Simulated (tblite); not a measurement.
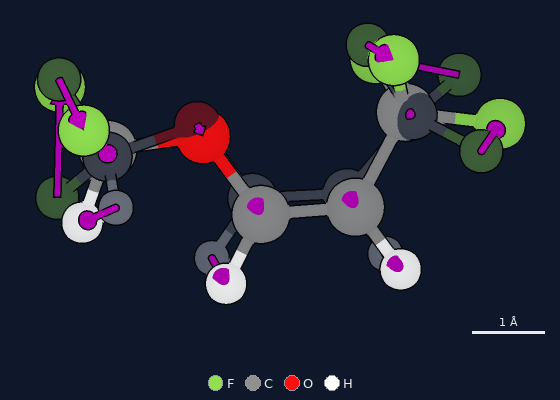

A relaxation of C$_{4}$H$_{3}$F$_{5}$O. The starting structure is drawn faded, the final one solid; purple arrows show the displacements, at their true length. The two geometries are superimposed by the best rigid fit.

The picture is a ball-and-stick view, seen at a tilt.

Theory: tblite, GFN2-xTB geometry optimisation, gas phase. 

Question: What did the optimiser do to the structure, and how much energy did it gain?

Answer: Over 182 geometry steps the energy falls by 3.79 kcal/mol. The largest moves after the best rigid fit, 1.56 Å, are those of F and H atoms. By element the largest moves are F 1.56 Å, H 1.55 Å, C 0.50 Å, O 0.20 Å. Some distances before and after: C–O 1.428 → 1.359 Å, C–O 1.382 → 1.356 Å, C–F 1.358 → 1.336 Å, C–H 1.093 → 1.075 Å. Bond angles that change, for instance: C–C–C 128.6° → 122.3°, C–O–C 112.9° → 118.6°, C–C–H 118.0° → 121.6°. Among other motions, groups turn about C–O by about 85°, C–C by about 60°, C–O by about 20°.

The GFN2-xTB geometry optimisation behind this (13 atoms in its input) took 1.8 s on one thread of Arm Neoverse N1, with a peak memory of 0.18 GiB. The host was shared, so the time is rough.
